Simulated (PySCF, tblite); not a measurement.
# CH2Cl4Si: bond homolysis, part 2 of 4

tblite 0.8.0 and PySCF 2.14.0. Atoms count from 0. The steps go on from the part before.

## (9) Single point (CHCl₄Si radical): M06-2X/def2-TZVP

Geometry: PBE0-D3(BJ)/def2-SVP.

Job settings and geometry (Å):

```
{"job": {"kind": "sp", "xc": "M06-2X", "basis": "def2-TZVP", "grid": 3}, "charge": 0, "multiplicity": 2}
Cl    -2.076027     1.053134     0.081550
C     -0.924991    -0.193356     0.014997
Si     0.861116     0.165987     0.230275
Cl     1.884023    -1.578886    -0.071384
Cl     1.485263     1.570958    -1.117565
Cl     1.265297     0.873466     2.108913
H     -1.329180    -1.195791    -0.158661
```

Standard output:

```text
coarse grid: 39328 points
cycle   1  E = -2169.0324280143  dE =  7.990e-01  |g| = 3.372e-01  |ddm| = 1.716e+00
cycle   2  E = -2169.0097770024  dE =  2.265e-02  |g| = 4.192e-01  |ddm| = 6.049e-01
cycle   3  E = -2169.0982663794  dE = -8.849e-02  |g| = 3.588e-02  |ddm| = 3.204e-01
cycle   4  E = -2169.0989755558  dE = -7.092e-04  |g| = 1.717e-02  |ddm| = 4.294e-02
cycle   5  E = -2169.0991638754  dE = -1.883e-04  |g| = 6.898e-03  |ddm| = 1.791e-02
cycle   6  E = -2169.0992090055  dE = -4.513e-05  |g| = 2.764e-03  |ddm| = 8.702e-03
cycle   7  E = -2169.0992195706  dE = -1.057e-05  |g| = 1.193e-03  |ddm| = 4.401e-03
cycle   8  E = -2169.0992219759  dE = -2.405e-06  |g| = 3.024e-04  |ddm| = 2.406e-03
final grid: 118632 points
cycle   9  E = -2169.1025074230  dE = -1.926e-05  |g| = 3.662e-03  |ddm| = 1.683e-02
cycle  10  E = -2169.1025084542  dE = -1.031e-06  |g| = 2.794e-03  |ddm| = 4.423e-03
cycle  11  E = -2169.1025112319  dE = -2.778e-06  |g| = 6.261e-04  |ddm| = 2.337e-03
cycle  12  E = -2169.1025114377  dE = -2.058e-07  |g| = 8.193e-05  |ddm| = 4.759e-04
cycle  13  E = -2169.1025114491  dE = -1.137e-08  |g| = 4.182e-05  |ddm| = 1.512e-04
cycle  14  E = -2169.1025114517  dE = -2.634e-09  |g| = 1.641e-05  |ddm| = 7.286e-05
converged SCF energy = -2169.1025114517
```

Run time: 37 s. Hardware: 1 thread of Intel Xeon at 2.60GHz, shared host; peak memory 0.94 GiB.

## (10) Relaxing the molecule with GFN2-xTB

This step treats CH2Cl3Si radical, labelled `ClC[Si](Cl)Cl` (the label fixes atoms and charge, not where charge and spin sit).

Job settings and geometry (Å):

```
{"job": {"kind": "relax", "xc": "GFN2-xTB", "basis": "xTB"}, "charge": 0, "multiplicity": 2}
Cl    -1.953500     1.175800     0.041100
C     -0.976600    -0.264200    -0.186400
Si     0.858600     0.111000     0.112200
Cl     1.471800     1.531400    -1.255700
Cl     1.156500     0.793400     2.019900
H     -1.123200    -0.666300    -1.190000
H     -1.295600    -1.034900     0.541100
```

Standard output:

```text
step      E/eV     max force
  0    -504.98708    1.227
  1    -505.02381    0.559
  2    -505.03923    0.302
  3    -505.04232    0.161
  4    -505.04347    0.105
  5    -505.04420    0.076
  6    -505.04479    0.096
  7    -505.04501    0.054
  8    -505.04511    0.027
  9    -505.04519    0.035
 10    -505.04529    0.036
 11    -505.04537    0.032
 12    -505.04545    0.026
 13    -505.04550    0.030
 14    -505.04554    0.021
 15    -505.04555    0.011
 16    -505.04556    0.011
 17    -505.04557    0.012
 18    -505.04557    0.011
 19    -505.04558    0.006
```

The steps of the relaxation:

```csv
step,energy from step 0 (eV),largest force (eV/Å)
0,0.0000,1.2271
1,-0.0367,0.5586
2,-0.0521,0.3024
3,-0.0552,0.1615
4,-0.0564,0.1050
5,-0.0571,0.0764
6,-0.0577,0.0964
7,-0.0579,0.0538
8,-0.0580,0.0268
9,-0.0581,0.0353
10,-0.0582,0.0357
11,-0.0583,0.0315
12,-0.0584,0.0260
13,-0.0584,0.0295
14,-0.0585,0.0212
15,-0.0585,0.0112
16,-0.0585,0.0114
17,-0.0585,0.0120
18,-0.0585,0.0115
19,-0.0585,0.0064
```

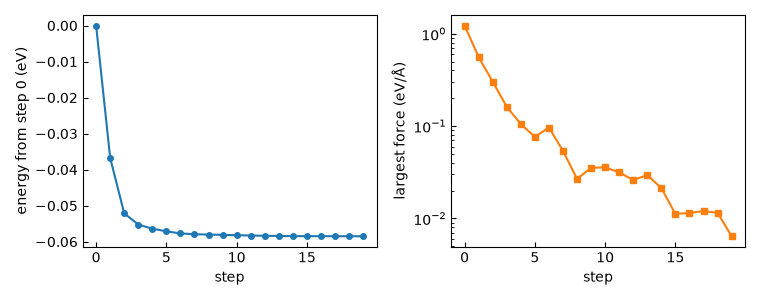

Energy and force, step by step.

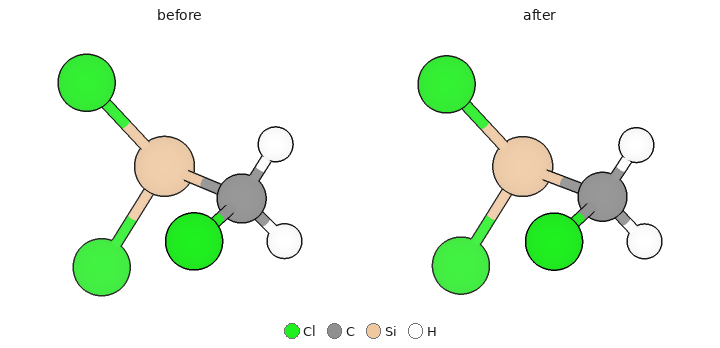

Before and after, at one scale.

Distances of close pairs at the start and the end, largest changes first:

```csv
bond,before (Å),after (Å),change (Å)
Cl0–C1,1.755,1.802,+0.047
Si2–Cl3,2.065,2.022,-0.043
Si2–Cl4,2.048,2.022,-0.026
C1–Si2,1.897,1.920,+0.024
C1–H6,1.107,1.087,-0.020
C1–H5,1.091,1.087,-0.004
```

The next job starts from the end point, and lists it.

## (11) Harmonic vibrations with GFN2-xTB

Job settings and geometry (Å):

```
{"job": {"kind": "ir", "xc": "GFN2-xTB", "basis": "xTB"}, "charge": 0, "multiplicity": 2}
Cl    -1.963443     1.179919     0.040065
C     -0.956690    -0.298647    -0.177676
Si     0.894722     0.125631     0.105611
Cl     1.477044     1.529895    -1.227585
Cl     1.155346     0.802710     1.993180
H     -1.145245    -0.659703    -1.185280
H     -1.323553    -1.033591     0.533821
```

Standard output:

```text
mode    cm-1     km/mol
  1      41.7      0.69
  2      88.6      0.17
  3     141.8      1.42
  4     145.7      6.85
  5     281.8     17.61
  6     437.5     15.11
  7     506.4     50.49
  8     648.8     14.08
  9     689.7     42.91
 10     731.0     80.67
 11    1082.5     20.19
 12    1176.7     13.19
 13    1412.3      6.07
 14    3004.6      1.51
 15    3007.7      3.77
ZPE 80.130  H(298)-E 101.231  G(298)-E -8.257 kJ/mol  S 367.22 J/(mol K)
```

Which atoms move in the most intense modes:

```csv
cm⁻¹,km/mol,atoms
282,17.6,"Si2 58 %, Cl0 18 %, C1 13 %"
438,15.1,"Si2 34 %, Cl4 28 %, Cl3 27 %"
506,50.5,"Si2 58 %, Cl3 19 %, Cl4 19 %"
649,14.1,"C1 62 %, Cl0 23 %"
690,42.9,"C1 55 %, Si2 29 %"
731,80.7,"H6 34 %, H5 34 %, C1 26 %"
1082,20.2,"H6 49 %, H5 49 %"
1177,13.2,"H5 43 %, H6 42 %, C1 14 %"
```

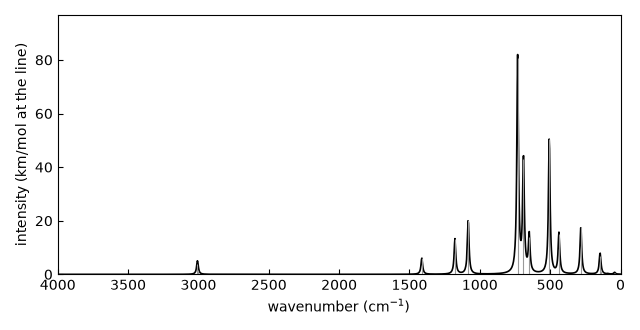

The infrared spectrum from these modes, unscaled. Lines are broadened to a width of 14 cm⁻¹ (Lorentzian).

## (12) Relaxing the molecule at PBE0-D3(BJ)/def2-SVP

This step treats CH2Cl3Si radical, labelled `ClC[Si](Cl)Cl` (the label fixes atoms and charge, not where charge and spin sit).

The job, as its differences from that of step 11:

```diff
@@ -1,2 +1,2 @@
-{"job": {"kind": "ir", "xc": "GFN2-xTB", "basis": "xTB"}, "charge": 0, "multiplicity": 2}
+{"job": {"xc": "PBE0", "basis": "def2-SVP", "d3": "d3bj", "grid": 1, "kind": "geom"}, "charge": 0, "multiplicity": 2}
 Cl    -1.963443     1.179919     0.040065
```

Standard output:

```text
step   0  E = -1708.29205182  max force = 0.021235
step   1  E = -1708.29063213  max force = 0.020239
step   2  E = -1708.29300271  max force = 0.013376
step   3  E = -1708.29383242  max force = 0.006854
step   4  E = -1708.29397531  max force = 0.005522
step   5  E = -1708.29406514  max force = 0.000414
step   6  E = -1708.29406809  max force = 0.000203
optimisation converged
```

Wall time 35 s (1 thread of Intel Xeon at 2.60GHz, shared host).

The steps of the relaxation: (the energy doesn't fall at every step)

```csv
step,energy from step 0 (eV),largest force component (eV/Å)
0,0.0000,1.0919
1,0.0386,1.0407
2,-0.0259,0.6878
3,-0.0485,0.3524
4,-0.0523,0.2840
5,-0.0548,0.0213
6,-0.0549,0.0104
```

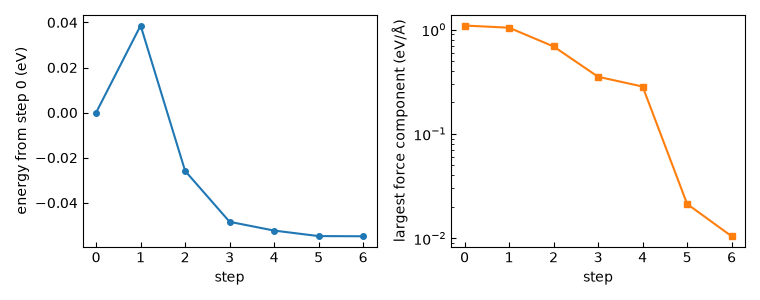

Energy and force, step by step.

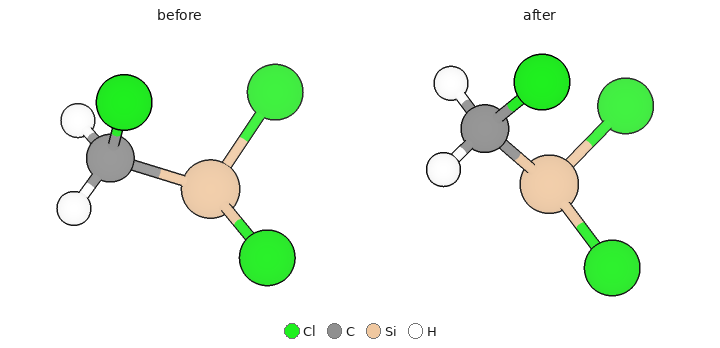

Before and after, at one scale.

Distances of close pairs at the start and the end, largest changes first:

```csv
bond,before (Å),after (Å),change (Å)
Si2–Cl3,2.022,2.062,+0.040
Si2–Cl4,2.022,2.061,+0.039
C1–Si2,1.920,1.895,-0.025
Cl0–C1,1.802,1.784,-0.018
C1–H6,1.087,1.100,+0.013
C1–H5,1.087,1.100,+0.013
```

The final coordinates are the input of the step that follows.

```csv
at the end point,value
point group (found at 0.08 Å tolerance),Cs
"rotational constants (GHz, main isotopes)","2.019, 1.511, 1.042"
dipole moment (D),2.39
⟨S²⟩,0.752
```

## (13) Single point (CH₂Cl₃Si radical, ClC[Si](Cl)Cl): M06-2X/def2-TZVP

Geometry: PBE0-D3(BJ)/def2-SVP.

Job settings and geometry (Å):

```
{"job": {"kind": "sp", "xc": "M06-2X", "basis": "def2-TZVP", "grid": 3}, "charge": 0, "multiplicity": 2}
Cl    -1.385534     1.819775     0.167338
C     -1.120489     0.084643    -0.153215
Si     0.704943    -0.386383     0.038837
Cl     1.817880     0.713220    -1.304244
Cl     1.299435     0.057461     1.962067
H     -1.456811    -0.138703    -1.176502
H     -1.729378    -0.499306     0.552768
```

Standard output:

```text
coarse grid: 35488 points
cycle   1  E = -1709.3854778333  dE =  5.114e-01  |g| = 3.021e-01  |ddm| = 1.690e+00
cycle   2  E = -1709.3808329362  dE =  4.645e-03  |g| = 3.525e-01  |ddm| = 7.052e-01
cycle   3  E = -1709.4470518206  dE = -6.622e-02  |g| = 3.172e-02  |ddm| = 3.119e-01
cycle   4  E = -1709.4479744977  dE = -9.227e-04  |g| = 1.861e-02  |ddm| = 6.591e-02
cycle   5  E = -1709.4482458668  dE = -2.714e-04  |g| = 6.702e-03  |ddm| = 3.366e-02
cycle   6  E = -1709.4483111693  dE = -6.530e-05  |g| = 2.596e-03  |ddm| = 2.048e-02
cycle   7  E = -1709.4483210815  dE = -9.912e-06  |g| = 9.994e-04  |ddm| = 8.572e-03
final grid: 109560 points
cycle   8  E = -1709.4509845235  dE = -1.426e-05  |g| = 3.228e-03  |ddm| = 1.274e-02
cycle   9  E = -1709.4509855227  dE = -9.992e-07  |g| = 2.609e-03  |ddm| = 4.229e-03
cycle  10  E = -1709.4509882885  dE = -2.766e-06  |g| = 4.113e-04  |ddm| = 2.320e-03
cycle  11  E = -1709.4509884054  dE = -1.170e-07  |g| = 1.446e-04  |ddm| = 4.746e-04
cycle  12  E = -1709.4509884381  dE = -3.271e-08  |g| = 7.703e-05  |ddm| = 3.536e-04
cycle  13  E = -1709.4509884458  dE = -7.628e-09  |g| = 2.498e-05  |ddm| = 1.821e-04
converged SCF energy = -1709.4509884458
```

Wall time 26 s (1 thread of Intel Xeon at 2.60GHz, shared host); peak memory 0.88 GiB.

## (14) Optimising the geometry with GFN2-xTB

This step treats SiCl3 radical, labelled `Cl[Si](Cl)Cl` (the label fixes atoms and charge, not where charge and spin sit).

Job settings and geometry (Å):

```
{"job": {"kind": "relax", "xc": "GFN2-xTB", "basis": "xTB"}, "charge": 0, "multiplicity": 2}
Si     0.857400     0.112500     0.103800
Cl     1.887200    -1.605100    -0.202400
Cl     1.491800     1.509200    -1.231900
Cl     1.157300     0.811900     1.987900
```

Standard output:

```text
step      E/eV     max force
  0    -420.37044    0.124
  1    -420.37095    0.085
  2    -420.37149    0.037
  3    -420.37154    0.033
  4    -420.37188    0.046
  5    -420.37196    0.044
  6    -420.37209    0.018
  7    -420.37210    0.007
```

Relaxation path:

```csv
step,energy from step 0 (eV),largest force (eV/Å)
0,0.0000,0.1235
1,-0.0005,0.0855
2,-0.0011,0.0369
3,-0.0011,0.0328
4,-0.0014,0.0461
5,-0.0015,0.0445
6,-0.0017,0.0185
7,-0.0017,0.0071
```

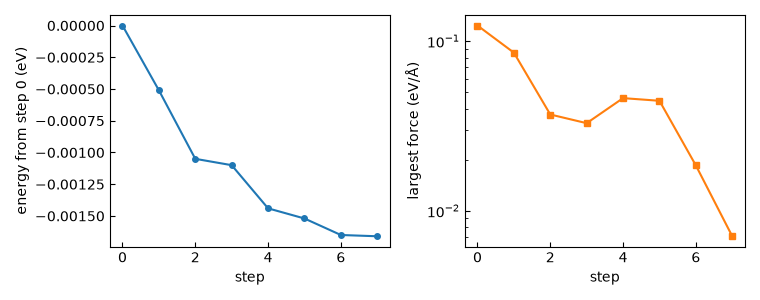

Energy and largest force along the relaxation.

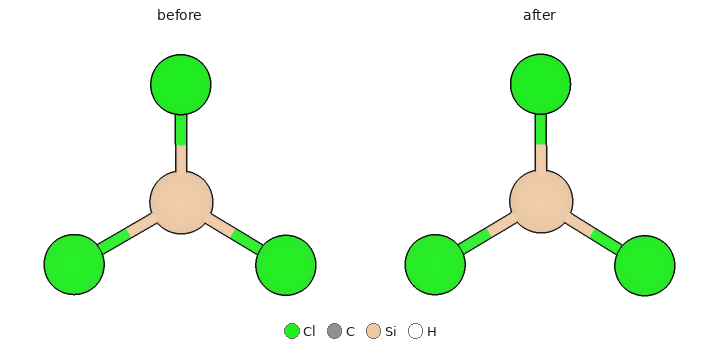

Before and after, at one scale.

Close pairs (by a distance rule), those that changed most:

```csv
bond,before (Å),after (Å),change (Å)
Si0–Cl2,2.034,2.025,-0.009
Si0–Cl3,2.032,2.025,-0.007
Si0–Cl1,2.026,2.025,-0.001
```

The final coordinates are the input of the step that follows.

## (15) Infrared spectrum with GFN2-xTB

Job settings and geometry (Å):

```
{"job": {"kind": "ir", "xc": "GFN2-xTB", "basis": "xTB"}, "charge": 0, "multiplicity": 2}
Si     0.857472     0.121039     0.095478
Cl     1.885525    -1.600891    -0.185081
Cl     1.488412     1.512910    -1.233680
Cl     1.162313     0.795420     1.980648
```

Standard output:

```text
mode    cm-1     km/mol
  1     130.2      5.01
  2     130.3      4.85
  3     202.2      7.35
  4     417.3      4.63
  5     499.0     65.34
  6     499.5     65.68
ZPE 11.235  H(298)-E 28.125  G(298)-E -69.029 kJ/mol  S 325.86 J/(mol K)
```

Which atoms move in the most intense modes:

```csv
cm⁻¹,km/mol,atoms
130,5.0,"Cl1 38 %, Cl3 30 %, Cl2 20 %, Si0 12 %"
130,4.8,"Cl2 39 %, Cl3 28 %, Cl1 21 %, Si0 12 %"
202,7.3,"Si0 45 %, Cl2 18 %, Cl3 18 %, Cl1 18 %"
417,4.6,"Si0 34 %, Cl2 22 %, Cl3 22 %, Cl1 22 %"
499,65.3,"Si0 63 %, Cl2 22 %, Cl3 14 %"
500,65.7,"Si0 63 %, Cl1 24 %, Cl3 10 %"
```

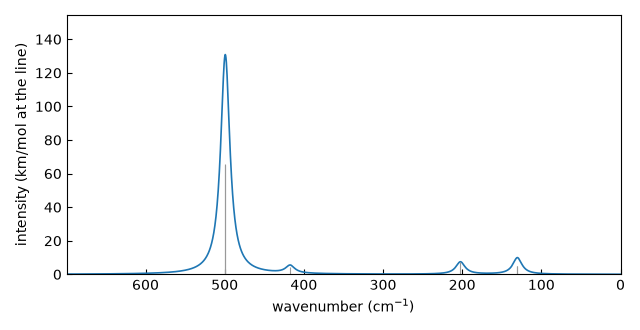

The infrared spectrum from these modes, unscaled. Lines are broadened to a width of 14 cm⁻¹ (Lorentzian).

## (16) Optimising the geometry at PBE0-D3(BJ)/def2-SVP

This step treats SiCl₃ radical, labelled `Cl[Si](Cl)Cl` (the label fixes atoms and charge, not where charge and spin sit).

Job settings and geometry (Å):

```
{"job": {"xc": "PBE0", "basis": "def2-SVP", "d3": "d3bj", "grid": 1, "kind": "geom"}, "charge": 0, "multiplicity": 2}
Si     0.857472     0.121039     0.095478
Cl     1.885525    -1.600891    -0.185081
Cl     1.488412     1.512910    -1.233680
Cl     1.162313     0.795420     1.980648
```

Standard output:

```text
step   0  E = -1669.10198065  max force = 0.014488
step   1  E = -1669.10313750  max force = 0.005792
step   2  E = -1669.10329960  max force = 0.000652
step   3  E = -1669.10329794  max force = 0.000347
optimisation converged
```

It took 9.5 s on 1 thread of Intel Xeon at 2.60GHz, shared host.

Relaxation path:

```csv
step,energy from step 0 (eV),largest force component (eV/Å)
0,0.0000,0.7450
1,-0.0315,0.2978
2,-0.0359,0.0335
3,-0.0358,0.0178
```

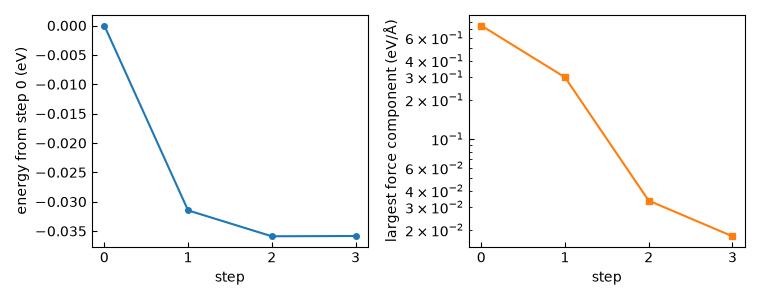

Energy and largest force along the relaxation.

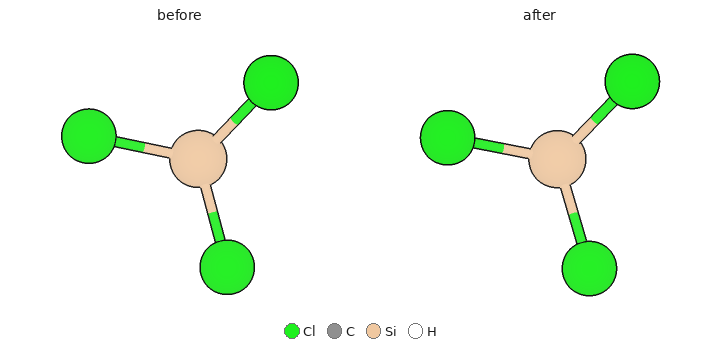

The geometry before (left) and after (right).

Close pairs (by a distance rule), those that changed most:

```csv
bond,before (Å),after (Å),change (Å)
Si0–Cl3,2.025,2.059,+0.033
Si0–Cl1,2.025,2.057,+0.032
Si0–Cl2,2.025,2.057,+0.032
```

The end geometry stands in the next job.

```csv
at the end point,value
point group (found at 0.08 Å tolerance),C3v
"rotational constants (GHz, main isotopes)","2.448, 2.431, 1.287"
dipole moment (D),0.76
⟨S²⟩,0.752
```

## (17) Single point (SiCl3 radical): M06-2X/def2-TZVP

Geometry: PBE0-D3(BJ)/def2-SVP.

Job settings and geometry (Å):

```
{"job": {"kind": "sp", "xc": "M06-2X", "basis": "def2-TZVP", "grid": 3}, "charge": 0, "multiplicity": 2}
Si     0.832801     0.120058     0.114639
Cl     1.875358    -1.621707    -0.216649
Cl     1.441155     1.529292    -1.254620
Cl     1.242585     0.797767     2.014859
```

Standard output:

```text
coarse grid: 25360 points
cycle   1  E = -1670.1305279382  dE =  4.192e-01  |g| = 3.019e-01  |ddm| = 1.473e+00
cycle   2  E = -1670.1230342782  dE =  7.494e-03  |g| = 3.549e-01  |ddm| = 7.038e-01
cycle   3  E = -1670.1889390288  dE = -6.590e-02  |g| = 2.421e-02  |ddm| = 3.036e-01
cycle   4  E = -1670.1895685346  dE = -6.295e-04  |g| = 9.523e-03  |ddm| = 5.897e-02
cycle   5  E = -1670.1897139114  dE = -1.454e-04  |g| = 4.306e-03  |ddm| = 3.473e-02
cycle   6  E = -1670.1897380771  dE = -2.417e-05  |g| = 1.106e-03  |ddm| = 1.281e-02
cycle   7  E = -1670.1897406833  dE = -2.606e-06  |g| = 3.881e-04  |ddm| = 4.438e-03
final grid: 75824 points
cycle   8  E = -1670.1919891680  dE = -1.368e-05  |g| = 3.412e-03  |ddm| = 1.396e-02
cycle   9  E = -1670.1919900965  dE = -9.286e-07  |g| = 2.635e-03  |ddm| = 4.195e-03
cycle  10  E = -1670.1919926845  dE = -2.588e-06  |g| = 4.171e-04  |ddm| = 2.312e-03
cycle  11  E = -1670.1919927760  dE = -9.151e-08  |g| = 5.473e-05  |ddm| = 3.402e-04
cycle  12  E = -1670.1919927789  dE = -2.924e-09  |g| = 1.951e-05  |ddm| = 1.202e-04
converged SCF energy = -1670.1919927789
```

It took 12 s on 1 thread of Intel Xeon at 2.60GHz, shared host; peak memory 0.64 GiB.

(Part 2 of 4 ends here.)
